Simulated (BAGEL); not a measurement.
# SiHClF2 (SMILES F[SiH](F)Cl) at 6 levels

Wanted: a comparison of 6 runs (HF/STO-3G, HF/3-21G, PBE0/def2-SVP, B3LYP/6-31G*, RI-MP2/cc-pVDZ, RI-MP2/def2-TZVP) of SiHClF2. 

Program for the calculation: BAGEL 1.2.2.

## 1. The structure to begin with

SiHClF2 has 5 atoms, charge 0, and is taken as a singlet. SMILES: `F[SiH](F)Cl`. The shape is that of a PBE0-D4/def2-TZVP optimisation.

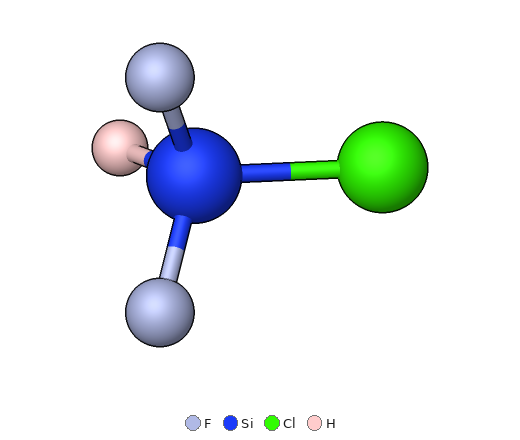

The structure, seen from a chosen angle (fluorine light blue, silicon blue, chlorine green, hydrogen pink).

## 2. A single-point energy at HF/STO-3G (run 1)

input.json reads:

```json
{ "bagel": [

{
  "title": "molecule",
  "basis": "sto-3g",
  "df_basis": "qzvpp-jkfit",
  "angstrom": true,
  "geometry": [
    { "atom": "F", "xyz": [      -0.339600,      -0.621400,       1.420100 ] },
    { "atom": "Si", "xyz": [       0.095900,      -0.000200,       0.037800 ] },
    { "atom": "F", "xyz": [      -0.033500,       1.566800,       0.156500 ] },
    { "atom": "Cl", "xyz": [      -1.157500,      -0.656000,      -1.401500 ] },
    { "atom": "H", "xyz": [       1.484600,      -0.363000,      -0.254200 ] }
  ]
},

{
  "title": "hf",
  "df": false
},

{
  "title": "print",
  "file": "orbitals.molden",
  "orbitals": true
}

]}
```

Run with:

```
$ BAGEL_NUM_THREADS=1 BAGEL input.json > input.out
```

What it wrote:

```text
* using 1 threads per process

  ===============================================================
  ===============================================================

  *** Geometry ***

  { "atom" : "F", "xyz" : [     -0.641751,     -1.174276,      2.683600 ] },
  { "atom" : "Si", "xyz" : [      0.181225,     -0.000378,      0.071432 ] },
  { "atom" : "F", "xyz" : [     -0.063306,      2.960823,      0.295742 ] },
  { "atom" : "Cl", "xyz" : [     -2.187358,     -1.239660,     -2.648451 ] },
  { "atom" : "H", "xyz" : [      2.805487,     -0.685971,     -0.480368 ] },

  Number of auxiliary basis functions:      428

  Since a DF basis is specified, we compute 2- and 3-index integrals:
    o Being stored without compression. Storage requirement is 0.003 GB

  Number of basis functions:       29
  Number of electrons      :       50

    * METHOD: MOLECULE                             0.12

  *** RHF ***

  === Nuclear Repulsion ===
   230.9265161393

      * DIIS with orbital gradients will be used.

  === RHF iteration (sto-3g) ===
      0       -936.81337506          0.02163646           0.03
      1       -936.93042200          0.00338225           0.03
      2       -936.93496654          0.00083337           0.03
      3       -936.93526221          0.00014282           0.03
      4       -936.93527685          0.00003233           0.03
      5       -936.93527763          0.00000465           0.03
      6       -936.93527764          0.00000134           0.03
      7       -936.93527765          0.00000038           0.03
      8       -936.93527765          0.00000009           0.03
      9       -936.93527765          0.00000002           0.03
     10       -936.93527765          0.00000000           0.03
    * SCF iteration converged.

    * Permanent dipole moment:
           (   -0.790546,    -0.102227,    -0.368636) a.u.

    * METHOD: HF                                   0.40

    * METHOD: PRINT                                0.00

  ===============================================================
```

Wall time 0.68 s (1 thread of Arm Neoverse V2, shared host).

## 3. The energy at HF/3-21G (run 2)

job.json reads:

```json
{ "bagel": [

{
  "title": "molecule",
  "basis": "3-21g",
  "df_basis": "qzvpp-jkfit",
  "geometry": [
    { "atom": "F", "xyz": [    -0.64175099,    -1.17427581,     2.68360007 ] },
    { "atom": "Si", "xyz": [     0.18122474,    -0.00037795,     0.07143165 ] },
    { "atom": "F", "xyz": [    -0.06330583,     2.96082289,     0.29574214 ] },
    { "atom": "Cl", "xyz": [    -2.18735799,    -1.23966034,    -2.64845116 ] },
    { "atom": "H", "xyz": [     2.80548740,    -0.68597058,    -0.48036838 ] }
  ]
},

{ "title": "hf", "charge": 0, "df": false },

{ "title": "print", "file": "orbitals.molden", "orbitals": true }

]}
```

Run with:

```
$ BAGEL_NUM_THREADS=1 BAGEL job.json > job.out
```

What it wrote:

```text
* using 1 threads per process

  ===============================================================
  ===============================================================

  *** Geometry ***

  { "atom" : "F", "xyz" : [     -0.641751,     -1.174276,      2.683600 ] },
  { "atom" : "Si", "xyz" : [      0.181225,     -0.000378,      0.071432 ] },
  { "atom" : "F", "xyz" : [     -0.063306,      2.960823,      0.295742 ] },
  { "atom" : "Cl", "xyz" : [     -2.187358,     -1.239660,     -2.648451 ] },
  { "atom" : "H", "xyz" : [      2.805487,     -0.685971,     -0.480368 ] },

  Number of auxiliary basis functions:      428

  Since a DF basis is specified, we compute 2- and 3-index integrals:
    o Being stored without compression. Storage requirement is 0.007 GB

  Number of basis functions:       46
  Number of electrons      :       50

    * METHOD: MOLECULE                             0.12

  *** RHF ***

  === Nuclear Repulsion ===
   230.9265163001

      * DIIS with orbital gradients will be used.

  === RHF iteration (3-21g) ===
      0       -941.29464200          0.04319587           0.04
      1       -943.13593129          0.02004777           0.04
      2       -943.23046979          0.00543611           0.04
[... 10 lines of this table left out ...]
     13       -943.23788587          0.00000001           0.03
    * SCF iteration converged.

    * Permanent dipole moment:
           (   -0.827743,     0.139573,     0.041074) a.u.

    * METHOD: HF                                   0.58

    * METHOD: PRINT                                0.00

  ===============================================================
```

It took 0.87 s on 1 thread of Arm Neoverse V2, shared host.

## 4. Energy and forces at PBE0/def2-SVP (density fitting with qzvpp-jkfit) (run 3)

input.json reads:

```json
{ "bagel" : [

{
  "title" : "molecule",
  "basis" : "svp",
  "df_basis" : "qzvpp-jkfit",
  "angstrom" : "true",
  "geometry" : [
    { "atom" : "F", "xyz" : [      -0.339600,      -0.621400,       1.420100 ] },
    { "atom" : "Si", "xyz" : [       0.095900,      -0.000200,       0.037800 ] },
    { "atom" : "F", "xyz" : [      -0.033500,       1.566800,       0.156500 ] },
    { "atom" : "Cl", "xyz" : [      -1.157500,      -0.656000,      -1.401500 ] },
    { "atom" : "H", "xyz" : [       1.484600,      -0.363000,      -0.254200 ] }
  ]
},

{
  "title" : "force",
  "method" : [
    { "title" : "ks", "xc_func" : "pbe0" }
  ]
}

]}
```

Run with:

```
$ BAGEL_NUM_THREADS=1 BAGEL input.json > input.out
```

What it wrote:

```text
* using 1 threads per process

  ===============================================================
  ===============================================================

  *** Geometry ***

[... 20 lines left out ...]
    * Removing 8363 points whose weight is below 1.00e-10
[... 13 lines left out ...]
    * SCF iteration converged.
[... 1 line left out ...]
    * Permanent dipole moment:
[... 26 lines left out ...]
    * METHOD: FORCE                                6.15

  ===============================================================
```

Run time: 6.6 s. Hardware: 1 thread of Arm Neoverse V2, shared host; peak memory 0.61 GiB.

Runs 4 to 5 aren't shown in full; the table further down has their settings and results.

## 5. The energy at RI-MP2/def2-TZVP (density fitting with qzvpp-jkfit) (run 6)

mp2.json reads:

```json
{ "bagel" : [

{
  "title" : "molecule",
  "basis" : "def2-tzvp.json",
  "df_basis" : "qzvpp-jkfit",
  "angstrom" : false,
  "geometry" : [
    { "atom" : "F", "xyz" : [    -0.64175099,    -1.17427581,     2.68360007 ] },
    { "atom" : "Si", "xyz" : [     0.18122474,    -0.00037795,     0.07143165 ] },
    { "atom" : "F", "xyz" : [    -0.06330583,     2.96082289,     0.29574214 ] },
    { "atom" : "Cl", "xyz" : [    -2.18735799,    -1.23966034,    -2.64845116 ] },
    { "atom" : "H", "xyz" : [     2.80548740,    -0.68597058,    -0.48036838 ] }
  ]
},

{
  "title" : "hf"
},

{
  "title" : "mp2",
  "ncore" : 12
}

]}
```

The basis set def2-TZVP is read from a file made from the Basis Set Exchange's data (not shown).

Run with:

```
$ BAGEL_NUM_THREADS=1 BAGEL mp2.json > mp2.out
```

What it wrote:

```text
* using 1 threads per process

  ===============================================================
  ===============================================================

  *** Geometry ***

[... 29 lines left out ...]
    * SCF iteration converged.
[... 1 line left out ...]
    * Permanent dipole moment:
[... 2 lines left out ...]
    * METHOD: HF                                   2.15

  *** RHF ***

  === Nuclear Repulsion ===
   230.9265163001

      * DIIS with orbital gradients will be used.

  === RHF iteration (def2-tzvp.json) ===
      0       -948.20714204          0.00000000           0.14
    * SCF iteration converged.

    * Permanent dipole moment:
           (   -0.428504,     0.202312,     0.246457) a.u.

  === DF-MP2 calculation ===

    * freezing 12 orbitals
    * 3-index integral transformation done
    * assembly done

      MP2 correlation energy:   -0.7940970779      0.12

      MP2 total energy:       -949.0012391169

    * METHOD: MP2                                  0.42

  ===============================================================
```

Run time: 3.3 s. Hardware: 1 thread of Arm Neoverse V2, shared host.

## 6. The series

```
run                                                                 level  integral approximation      task  energy (Eh)  dipole moment (D)  wall time
  1                                                             HF/STO-3G                    none    energy  -936.935278               2.23     0.68 s
  2                                                              HF/3-21G                    none    energy  -943.237886               2.14     0.87 s
  3                      PBE0/def2-SVP (density fitting with qzvpp-jkfit)             qzvpp-jkfit  gradient  -949.289790               1.21      6.6 s
  4  B3LYP/6-31G* (density fitting with qzvpp-jkfit, Cartesian functions)             qzvpp-jkfit  gradient  -950.143965               1.24      7.5 s
  5                   RI-MP2/cc-pVDZ (DKH2, density fitting with AutoAux)                 AutoAux  gradient  -950.572349               1.22      4.2 s
  6                   RI-MP2/def2-TZVP (density fitting with qzvpp-jkfit)             qzvpp-jkfit    energy  -949.001239                  –      3.3 s
```

## 7. Results

| quantity | value |
| --- | --- |
| run 6: total energy | -949.00124 Eh |
| run 6: correlation energy (12 core orbitals frozen) | -794.1 mEh |

**Reading.** Over runs 1, 2, 3, 4, 5 the dipole moment (its size) runs from 1.21 D (PBE0/def2-SVP) to 2.23 D (HF/STO-3G). The two ends differ in method and basis. Totals of different functionals can't be ranked against each other. Some runs of one species differ in core potentials or relativity; totals across that change don't compare. In run 1 the basis is minimal, so the values are rough. All runs together took 23 s, the longest 7.5 s.
